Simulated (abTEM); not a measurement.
# High-resolution microscope picture of BaAu₂ along [001]

BaAu₂, hexagonal, space group P6/mmm (No. 191), with a = 4.927 Å and c = 4.183 Å. Simulated picture (abTEM, multislice) for a parallel beam of 200 keV electrons through 21 Å of crystal, with a spherical aberration of 10 µm and a 35 mrad aperture. Underfocus counts as positive. On the right, the intensity at the marked columns in five pictures at separate settings of the focus.

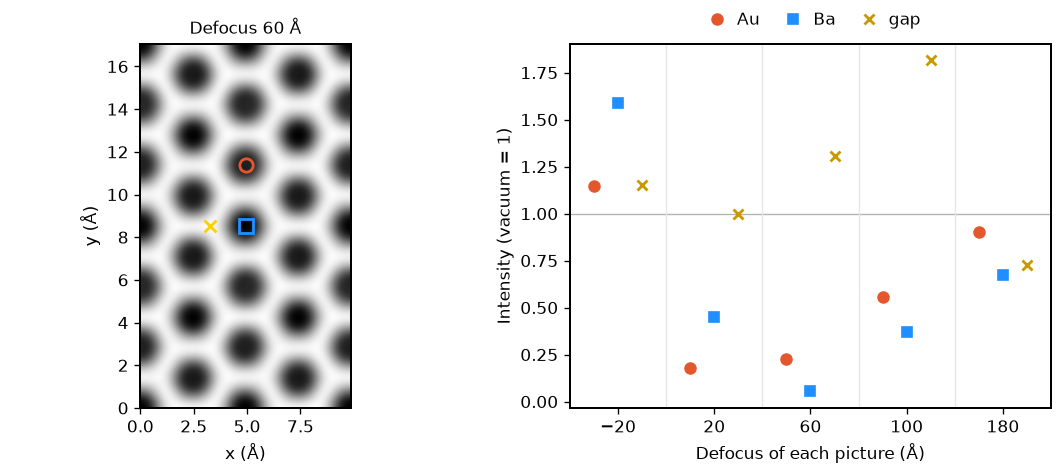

The Ba column is dark at a defocus of 60 Å (0.05 of the vacuum level) and bright at −20 Å (1.59). So a spot's brightness alone doesn't tell whether an atom sits there. In the picture shown, the darkest of these places is the Ba column (0.05) and the brightest the gap (1.30). The structure is taken as given: this run doesn't tell whether it is the form that the compound takes at room conditions.

Run time: 18 s on 1 thread of Intel Xeon at 2.80GHz (Skylake/Cascade Lake), shared host (abTEM, HRTEM image, BaAu2).
